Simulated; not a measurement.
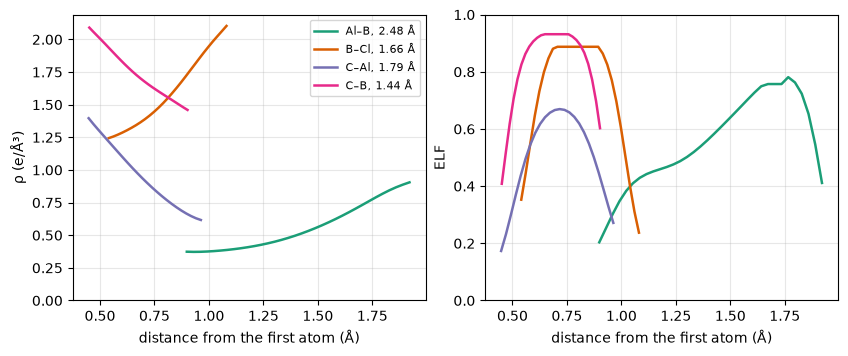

*CAlBCl (charge +1). Electron density and ELF along straight lines between neighbouring atoms. The curves leave out the atomic cores.*

Geometry: r2SCAN-D4/def2-SVP.

These are results of isolated molecule in a Gaussian basis; Kohn-Sham density functional theory, functional PBE0, not measurements.

What can be read from the curves?

Al–B (2.48 Å): the density is about 0.43 e/Å³ at the midpoint, with its minimum of 0.37 e/Å³ about 0.9 Å from Al; the ELF peaks at about 0.80 in the valence shell of B, 0.7 Å from its nucleus, and is about 0.50 at the midpoint.
B–Cl (1.66 Å): ρ is about 1.6 e/Å³ halfway; the ELF peaks at about 0.90 between the atoms: a short, strongly polar bond.
C–Al (1.79 Å): ρ is about 0.67 e/Å³ halfway; the ELF peaks at about 0.65 in the valence shell of C, 0.7 Å from its nucleus, and is about 0.45 at the midpoint.
C–B (1.44 Å): ρ is about 1.7 e/Å³ halfway; the ELF peaks at about 0.95 between the atoms; a covalent bond.

Cost: the run behind this (4 atoms in its input) took 5.7 s of wall time on one thread of Arm Neoverse V2. The command was `dft run input.yaml --threads 1 --pin off --max-ram 2610MiB --events-out events.jsonl --progress --plain --runs-dir runs`. The host was shared, so the time is rough. The program was a development build.
